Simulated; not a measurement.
# Relaxing generalised stacking fault on (111) (glide set) of a GaP-AlP solid solution (72 atoms)

Aim: bring generalised stacking fault on (111) (glide set) of a GaP-AlP solid solution (72 atoms) to a nearby minimum of the energy and see what moves.

Calculated with an electronic-structure code; Kohn-Sham DFT, PBE, PAW (set soft_2), plane waves.

## (1) Set-up

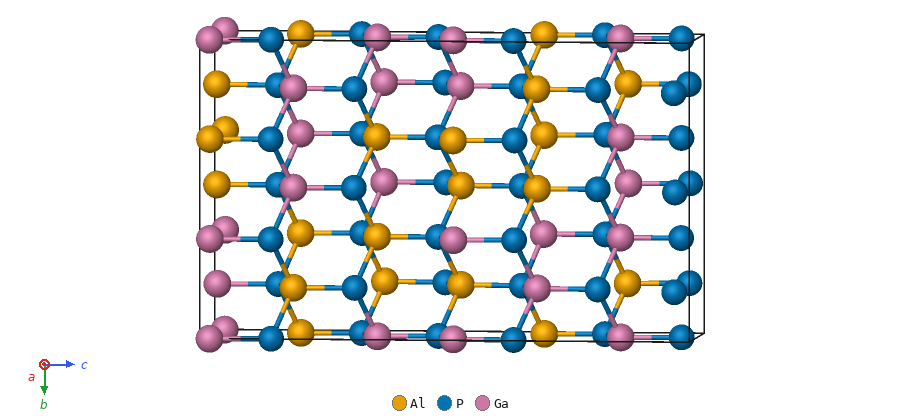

The cell as given, from the side, with the c axis across the page (aluminium orange, phosphorus blue, gallium pink). Bonds to atoms that aren't drawn are left out. Some periodic images of atoms are drawn too.

The cell holds 72 atoms: 18 Al, 36 P and 18 Ga. Cell: a = 6.683 Å, b = 11.576 Å, c = 19.136 Å, α = 90.0°, β = 86.7°, γ = 90.0°. It derives from GaP and AlP. Zinc-blende GaP lattice (a = 5.4569 Å, the value set for the mixture), cell with z along [111], 1 x 3 x 2 periods; the third cell vector is tilted by 0.167 of 1/2[11-2] and lengthened by 0.2 Å, so the cell holds one fault (glide set); displaced by a Gaussian of 0.01 Å; 18 of 36 Ga sites given to Al at random (lattice constant by Vegard's rule between GaP and AlP).

Before any run, some limits are plain. Atoms were free to move along the slip, so the relaxation can undo part or all of it. The host structure and its lattice constant were typed by rule, without a check against the phase diagram.

## (2) Single point at the start

The forces at the start show how far the geometry lies from a minimum of this functional.

The input, input.yaml:

```yaml
crystal:
  lattice:
    - [6.68331, 0.0, 0.0]
    - [0.0, 11.57583, 0.0]
    - [1.11391, 0.0, 19.10326]
  atoms:
    - { symbol: Al, position: [0.49646, 0.16469, 0.0197] }
    - { symbol: P, position: [0.47929, 0.16679, 0.14378] }
    - { symbol: Ga, position: [0.80102, 0.16707, 0.18567] }
    - { symbol: P, position: [0.78445, 0.16841, 0.30947] }
    [... 62 atom lines left out ...]
    - { symbol: Ga, position: [0.52662, 0.66634, 0.84504] }
    - { symbol: P, position: [0.50613, 0.66693, 0.96825] }
    - { symbol: Ga, position: [0.02698, 0.50025, 0.84606] }
    - { symbol: P, position: [0.00406, 0.49922, 0.97104] }
    - { symbol: Al, position: [0.0288, 0.83486, 0.84413] }
    - { symbol: P, position: [0.00471, 0.83301, 0.96964] }
kpoints:
  mp_grid: { grid: [2, 1, 1] }
hamiltonian:
  xc: pbe
scf:
  occupations: { method: gaussian, width: 0.05 }
output:
  forces: true
  stress: true
  populations: true
  dos:
    method: { smearing: { sigma: 0.1 } }
    de: 0.1
    projected: { site_lists: { Al: [Al], Ga: [Ga], P: [P] } }
  eigenvalues: true
```

The run is started by

```sh
dft run input.yaml --threads 4 --pin off --max-ram 8192MiB --backend cpu --events-out ev --progress --plain --runs-dir out
```

It took 49 s on 4 threads of Arm Neoverse V1, shared host; peak memory 4.5 GiB.

The run gave:

| Quantity | Value |
| --- | --- |
| free energy | -105001.5849 eV |
| free energy per atom | -1458.3553 eV/atom |
| SCF cycles | 9 |
| pressure | 3.363 GPa |
| r.m.s. force component | 0.3284 eV/Å |
| longest force | 1.552 eV/Å |
| Fermi energy | 7.294 eV |
| gap (highest filled to lowest empty level) | 0.4698 eV |
| spilling of the projection | 0.004516 |

The r.m.s. force component of 0.33 eV/Å and the pressure of 3.4 GPa set the starting point.

Neighbours are counted within 2.77 Å (P-Al), 2.77 Å (P-Ga).

Length of the force by element and coordination:

| element | coordination | atoms | mean length of the force (eV/Å) | spread | least | most |
| --- | --- | --- | --- | --- | --- | --- |
| Al | all | 18 | 0.416 | 0.388 | 0.0973 | 1.35 |
| Al | 3 | 3 | 1.24 | 0.0993 | 1.11 | 1.35 |
| Al | 4 | 15 | 0.251 | 0.120 | 0.0973 | 0.538 |
| Ga | all | 18 | 0.396 | 0.352 | 0.127 | 1.29 |
| Ga | 3 | 3 | 1.15 | 0.1 | 1.04 | 1.29 |
| Ga | 4 | 15 | 0.244 | 0.0935 | 0.127 | 0.457 |
| P | all | 36 | 0.445 | 0.384 | 0.0997 | 1.55 |
| P | 3 | 6 | 1.26 | 0.212 | 0.944 | 1.55 |
| P | 4 | 30 | 0.283 | 0.101 | 0.0997 | 0.513 |

## (3) Relaxation

The atoms are relaxed in the fixed cell, aiming at the force tolerance of the input.

input.yaml, the sections that differ from step 2:

```yaml
output:
  forces: true
relax:
  f_tol: 0.05
  max_steps: 71
# crystal, kpoints, hamiltonian, scf: as in step 2
```

It took 2.5 min on 4 threads; peak memory 4.5 GiB.

Relaxation path:

| step | energy less that of the first step (eV) | largest force component (eV/Å) |
| --- | --- | --- |
| 1 | 0.0000 | 1.5406 |
| 2 | -0.5228 | 0.3378 |
| 3 | -0.8143 | 0.5978 |
| 4 | -2.5918 | 1.2569 |
| 5 | -5.2720 | 1.2059 |
| 6 | -6.6674 | 0.4931 |
| 7 | -6.7664 | 0.0426 |
| 8 | -6.7664 | 0.0426 |

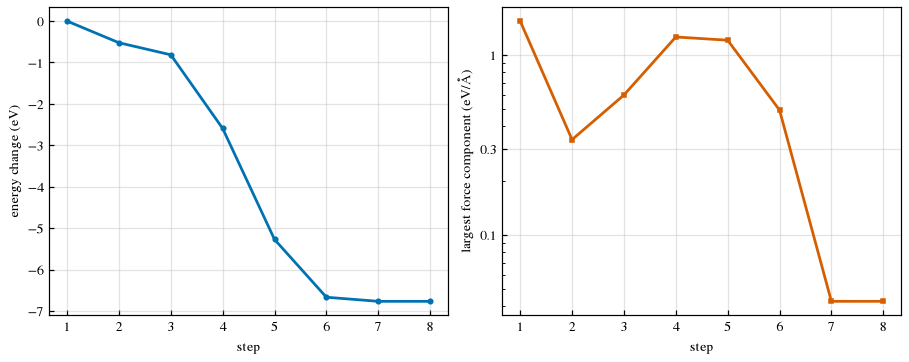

Energy and largest force along the relaxation.

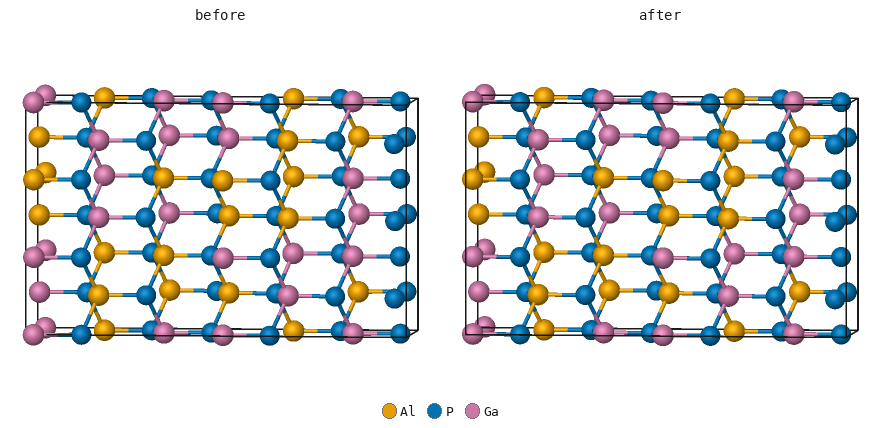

The structure before and after the relaxation, drawn at the same scale. Bonds to atoms that aren't drawn are left out.

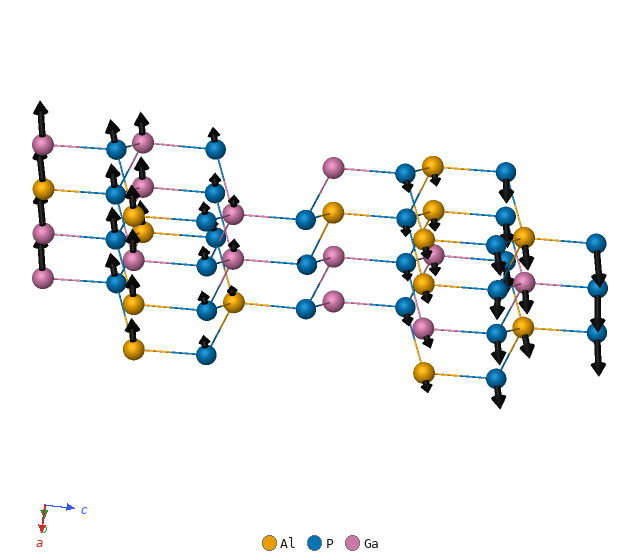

Displacements in the relaxation, exaggerated; the longest in the cell stands for 0.57 Å. Drawn is a slice 4 Å thick, seen at a slant to the bc plane.

The atoms that moved most (Å):

| atom | dx | dy | dz | length |
| --- | --- | --- | --- | --- |
| P56 | 0.567 | -0.009 | 0.094 | 0.575 |
| P70 | 0.563 | 0.009 | 0.050 | 0.565 |
| P72 | 0.559 | 0.002 | 0.073 | 0.564 |
| Ga5 | -0.548 | -0.011 | -0.083 | 0.554 |
| P68 | 0.544 | -0.005 | 0.107 | 0.554 |
| Al15 | -0.544 | 0.003 | -0.105 | 0.554 |
| P32 | 0.545 | 0.010 | 0.089 | 0.552 |
| Ga37 | -0.543 | -0.005 | -0.097 | 0.552 |

The relaxation changed the energy by -94.0 meV/atom, and atoms moved by 0.33 Å r.m.s., 0.57 Å at most.

## (4) Structure statistics after relaxation

Bonds before and after, by the cutoffs listed below:

| pair | bonds before | bonds after | mean before (Å) | mean after (Å) | spread before (Å) | spread after (Å) |
| --- | --- | --- | --- | --- | --- | --- |
| P-Al | 69 | 72 | 2.346 | 2.370 | 0.059 | 0.012 |
| P-Ga | 69 | 72 | 2.346 | 2.375 | 0.058 | 0.012 |

Density 3.21 g/cm³, 20.53 Å³ an atom.

g(r), total and by pair (bins of 0.2 Å):

| r (Å) | total | P-P | P-Al | P-Ga | Al-Al | Al-Ga | Ga-Ga |
| --- | --- | --- | --- | --- | --- | --- | --- |
| 2.30 | 5.80 | 0.00 | 11.60 | 11.60 | 0.00 | 0.00 | 0.00 |
| 2.50 | 0.00 | 0.00 | 0.00 | 0.00 | 0.00 | 0.00 | 0.00 |
| 2.70 | 0.00 | 0.00 | 0.00 | 0.00 | 0.00 | 0.00 | 0.00 |
| 2.90 | 0.00 | 0.00 | 0.00 | 0.00 | 0.00 | 0.00 | 0.00 |
| 3.10 | 0.00 | 0.00 | 0.00 | 0.00 | 0.00 | 0.00 | 0.00 |
| 3.30 | 0.00 | 0.00 | 0.00 | 0.00 | 0.00 | 0.00 | 0.00 |
| 3.50 | 0.00 | 0.00 | 0.00 | 0.00 | 0.00 | 0.00 | 0.00 |
| 3.70 | 0.00 | 0.00 | 0.00 | 0.00 | 0.00 | 0.00 | 0.00 |
| 3.90 | 6.38 | 12.66 | 0.00 | 0.00 | 11.61 | 14.02 | 11.61 |
| 4.10 | 0.15 | 0.39 | 0.00 | 0.00 | 0.22 | 0.22 | 0.22 |
| 4.30 | 0.14 | 0.00 | 0.19 | 0.38 | 0.00 | 0.00 | 0.00 |
| 4.50 | 3.10 | 0.00 | 6.29 | 6.11 | 0.00 | 0.00 | 0.00 |
| 4.70 | 1.51 | 0.00 | 3.03 | 3.02 | 0.00 | 0.00 | 0.00 |
| 4.90 | 0.00 | 0.00 | 0.00 | 0.00 | 0.00 | 0.00 | 0.00 |
| 5.10 | 0.00 | 0.00 | 0.00 | 0.00 | 0.00 | 0.00 | 0.00 |
| 5.30 | 0.57 | 1.15 | 0.00 | 0.00 | 1.02 | 1.28 | 1.02 |
| 5.50 | 1.05 | 2.10 | 0.00 | 0.00 | 2.23 | 1.99 | 2.23 |
| 5.70 | 0.00 | 0.00 | 0.00 | 0.00 | 0.00 | 0.00 | 0.00 |
| 5.90 | 2.32 | 0.00 | 4.64 | 4.64 | 0.00 | 0.00 | 0.00 |
| 6.10 | 0.44 | 0.00 | 0.87 | 0.87 | 0.00 | 0.00 | 0.00 |
| 6.30 | 0.00 | 0.00 | 0.00 | 0.00 | 0.00 | 0.00 | 0.00 |
| 6.50 | 0.75 | 1.49 | 0.00 | 0.00 | 1.59 | 1.43 | 1.59 |
| 6.70 | 2.21 | 4.43 | 0.00 | 0.00 | 4.74 | 4.08 | 4.74 |
| 6.90 | 2.08 | 2.79 | 1.36 | 1.36 | 2.71 | 2.87 | 2.71 |
| 7.10 | 1.13 | 0.00 | 2.25 | 2.25 | 0.00 | 0.00 | 0.00 |
| 7.30 | 0.78 | 0.00 | 1.56 | 1.56 | 0.00 | 0.00 | 0.00 |
| 7.50 | 0.00 | 0.00 | 0.00 | 0.00 | 0.00 | 0.00 | 0.00 |
| 7.70 | 1.38 | 2.75 | 0.00 | 0.00 | 2.38 | 3.12 | 2.38 |

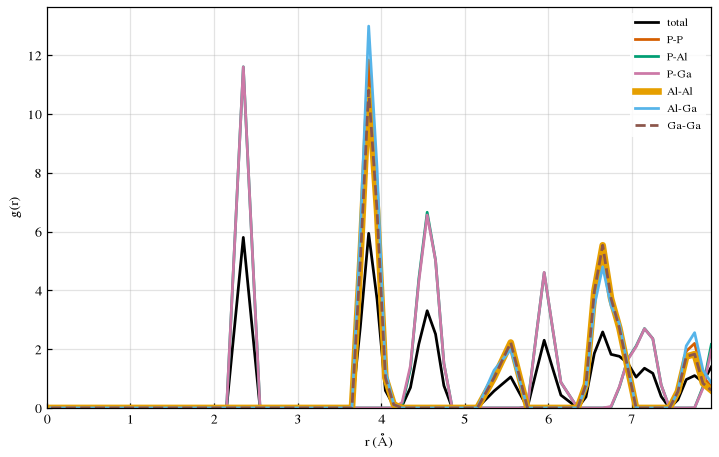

Pair distribution functions, lightly smoothed.

Bonds by pair of elements; cutoffs follow the first minimum of g(r), held within bounds set by covalent radii, and pairs that aren't listed don't count as bonded:

| pair A-B | cutoff (Å) | bonds | mean length (Å) | spread (Å) | shortest (Å) | B about A | A about B |
| --- | --- | --- | --- | --- | --- | --- | --- |
| P-Al | 2.77 | 72 | 2.37 | 0.012 | 2.35 | 2 | 4 |
| P-Ga | 2.77 | 72 | 2.38 | 0.012 | 2.36 | 2 | 4 |

How many atoms have how many bonded neighbours:

| element | mean | 4 |
| --- | --- | --- |
| Al | 4 | 18 |
| Ga | 4 | 18 |
| P | 4 | 36 |

Bond angles (no mean is given where the spread exceeds 20°):

| angle | count | mean (°) | spread (°) |
| --- | --- | --- | --- |
| Al-P-Ga | 118 | 110 | 2 |
| P-Al-P | 108 | 110 | 2.1 |
| P-Ga-P | 108 | 110 | 2 |
| Al-P-Al | 49 | 110 | 2.1 |
| Ga-P-Ga | 49 | 109 | 1.9 |

Rings of the network by King's shortest-path rule, up to 12 atoms, one path for each pair of neighbours; H, halogens, alkali and alkaline-earth atoms are left out, and the last column divides by all other atoms, bonded or not:

| ring size (atoms) | rings | per network atom |
| --- | --- | --- |
| 6 | 139 | 1.93 |

With the cutoffs above, all Al atoms have 4, all Ga atoms have 4 and all P atoms have 4 bonded neighbours. The Al-P-Ga angle averages 110° with a spread of 2°. All rings counted have 6 atoms.

## (5) Single point at the relaxed geometry

The electronic structure is read at the final geometry, in a run of its own.

The input, input.yaml:

```yaml
crystal:
  lattice:
    - [6.68331, 0.0, 0.0]
    - [0.0, 11.57583, 0.0]
    - [1.11391, 0.0, 19.10326]
  atoms:
    - { symbol: Al, position: [0.41687, 0.16692, 0.01582] }
    - { symbol: P, position: [0.42065, 0.16665, 0.14005] }
    - { symbol: Ga, position: [0.74965, 0.16665, 0.18272] }
    - { symbol: P, position: [0.75227, 0.16646, 0.30714] }
    [... 62 atom lines left out ...]
    - { symbol: Ga, position: [0.58109, 0.66664, 0.84936] }
    - { symbol: P, position: [0.58655, 0.66647, 0.97384] }
    - { symbol: Ga, position: [0.08109, 0.49994, 0.84939] }
    - { symbol: P, position: [0.08785, 0.49997, 0.97368] }
    - { symbol: Al, position: [0.08122, 0.83353, 0.84939] }
    - { symbol: P, position: [0.08772, 0.83316, 0.97347] }
kpoints:
  mp_grid: { grid: [2, 1, 1] }
hamiltonian:
  xc: pbe
scf:
  occupations: { method: gaussian, width: 0.05 }
output:
  forces: true
  stress: true
  populations: intrinsic
  dos:
    method: { smearing: { sigma: 0.15 } }
    de: 0.1
    projected: { site_lists: { Al: [Al], Ga: [Ga], P: [P] } }
  eigenvalues: true
  write_density: true
  write_potential: true
  volumetric_format: npy
```

It took 56 s on 4 threads; peak memory 4.5 GiB.

Read from the output:

- free energy: -105008.3513 eV
- free energy per atom: -1458.4493 eV/atom
- SCF cycles: 9
- pressure: 1.543 GPa
- r.m.s. force component: 0.00757 eV/Å
- longest force: 0.04294 eV/Å
- Fermi energy: 6.678 eV
- gap (highest filled to lowest empty level): 1.208 eV

Intrinsic-atomic-orbital charges by element:

| element | coordination | atoms | mean charge (e) | spread | least | most |
| --- | --- | --- | --- | --- | --- | --- |
| Al | all | 18 | 0.377 | 0.0016 | 0.373 | 0.379 |
| Ga | all | 18 | 0.0357 | 0.0015 | 0.0328 | 0.0384 |
| P | all | 36 | -0.206 | 0.0756 | -0.383 | -0.116 |

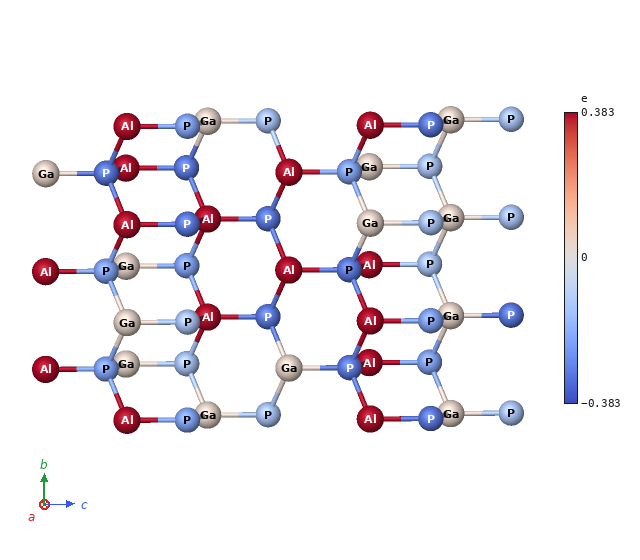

Atoms coloured by intrinsic-atomic-orbital charge. Drawn is a slice 4 Å thick, seen along the normal of the bc plane.

Charge against the make-up of the first shell:

| Ga neighbours of P | atoms | mean charge (e) |
| --- | --- | --- |
| 0 | 1 | -0.383 |
| 1 | 10 | -0.295 |
| 2 | 13 | -0.206 |
| 3 | 12 | -0.117 |

Density of states as counts of states in windows of 1 eV (from the Fermi level), total and the larger projections:

| from (eV) | to (eV) | total | P p | Ga p | Al p | Ga s | P s | Al s |
| --- | --- | --- | --- | --- | --- | --- | --- | --- |
| -10 | -9 | 3.0 | 0.0 | 0.5 | 0.4 | 0.0 | 2.0 | 0.0 |
| -9 | -8 | 0.0 | 0.0 | 0.0 | 0.0 | 0.0 | 0.0 | 0.0 |
| -8 | -7 | 0.7 | 0.3 | 0.0 | 0.1 | 0.3 | 0.0 | 0.0 |
| -7 | -6 | 31.6 | 14.8 | 1.4 | 1.5 | 9.2 | 1.5 | 3.0 |
| -6 | -5 | 24.3 | 12.8 | 1.4 | 1.2 | 1.9 | 2.1 | 4.8 |
| -5 | -4 | 25.0 | 14.5 | 3.7 | 3.4 | 0.7 | 1.2 | 1.1 |
| -4 | -3 | 32.8 | 20.4 | 4.7 | 4.4 | 0.8 | 1.1 | 1.1 |
| -3 | -2 | 62.7 | 42.9 | 9.0 | 8.4 | 0.5 | 0.6 | 0.7 |
| -2 | -1 | 33.5 | 25.6 | 3.7 | 3.0 | 0.2 | 0.2 | 0.2 |
| -1 | 0 | 5.3 | 4.6 | 0.4 | 0.2 | 0.0 | 0.0 | 0.0 |
| 0 | 1 | 1.0 | 0.1 | 0.2 | 0.3 | 0.1 | 0.2 | 0.0 |
| 1 | 2 | 28.4 | 4.8 | 4.2 | 5.6 | 4.6 | 4.4 | 1.5 |
| 2 | 3 | 42.3 | 8.8 | 6.1 | 6.2 | 4.2 | 5.1 | 5.0 |

Between -16 and -10 eV lie 249 more states.

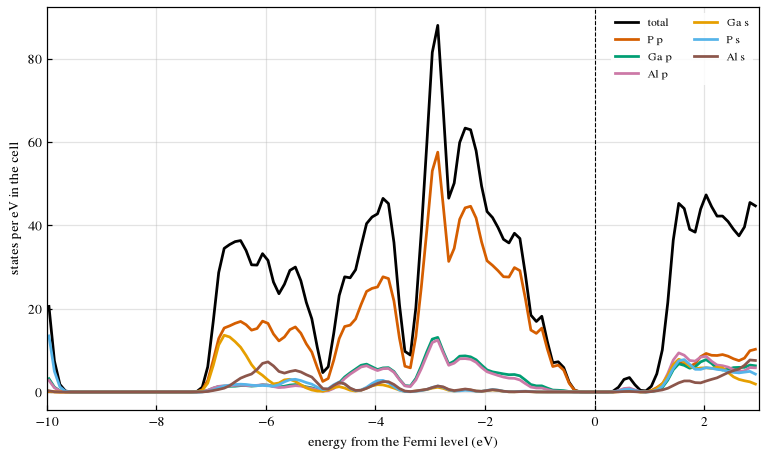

Total and projected density of states, with the broadening of the input.

The levels nearest the highest filled one (over half full), pooled over k-points and spins:

| level less the highest filled one (eV) | occupation |
| --- | --- |
| -0.392 | 2 |
| -0.365 | 2 |
| -0.357 | 2 |
| -0.313 | 2 |
| -0.0556 | 2 |
| 0 | 2 |
| 1.21 | 0 |
| 1.80 | 0 |
| 1.95 | 0 |
| 1.99 | 0 |
| 2.02 | 0 |
| 2.03 | 0 |

Mean intrinsic-atomic-orbital charges: Al +0.38, Ga +0.04, P -0.21 e. Charges this small depend on the projection, at times even in sign. The charge on P changes by +0.089 e for each Ga neighbour that takes the place of another kind, on average.

## (6) What came out

```
energy change in the relaxation                  : -93.98 meV/atom
r.m.s. displacement                              : 0.33 Å
largest displacement                             : 0.575 Å
free energy per atom                             : -1458.4493 eV/atom
density                                          : 3.209 g/cm³
pressure                                         : 1.543 GPa
r.m.s. force component                           : 0.00757 eV/Å
gap (highest filled to lowest empty level) : 1.208 eV
wall time of the 3 DFT runs                      : 4.2 min
```

Relaxation lowers the energy by 94.0 meV/atom and moves atoms by 0.33 Å r.m.s.; the r.m.s. force component goes from 0.33 to 0.0076 eV/Å, the pressure goes from 3.4 to 1.5 GPa, and the gap from 0.470 to 1.21 eV. By the final cutoffs 0 of 138 bonded pairs parted and 6 joined. Afterwards all atoms of each element have one and the same coordination, so bonds have reconnected across the defect, which no longer shows in the counts. Layers on the two sides of the fault moved in opposite directions along the plane, so much of the imposed slip has spread into a shear of the crystal. First to last step the energy falls by 6.766 eV; the largest move, 0.57 Å, is that of P56, with 2 other atoms within 2 % of it. The P-Ga bonds go from 2.346 Å (spread 0.058) to 2.375 Å (spread 0.012), and their number from 69 to 72. With the cutoffs above, all Al atoms have 4, all Ga atoms have 4 and all P atoms have 4 bonded neighbours. Between filled and empty levels lie 1.21 eV on the run's k-points; the mesh holds the band edges only if they fold onto it, so the gap at this level can be narrower or closed, while semilocal functionals tend to narrow gaps against experiment.

What to keep in mind: The stress is far from hydrostatic: its diagonal is 0.4, 4.1, 0.2 GPa, compression counted positive. Atoms were free to move along the slip, so the relaxation can undo part or all of it. The pressure of 1.5 GPa says that the cell would expand at this level of theory.

[Logs are printed without paths, hosts, clocks, repeated set-up lines and the standing remarks that a program may print on its own settings, such as how far it seeks lower states.]

[Hosts, paths, dates, database ids (printed as entryN), source tags and the programs' standing remarks are cut or masked in the printed files.]
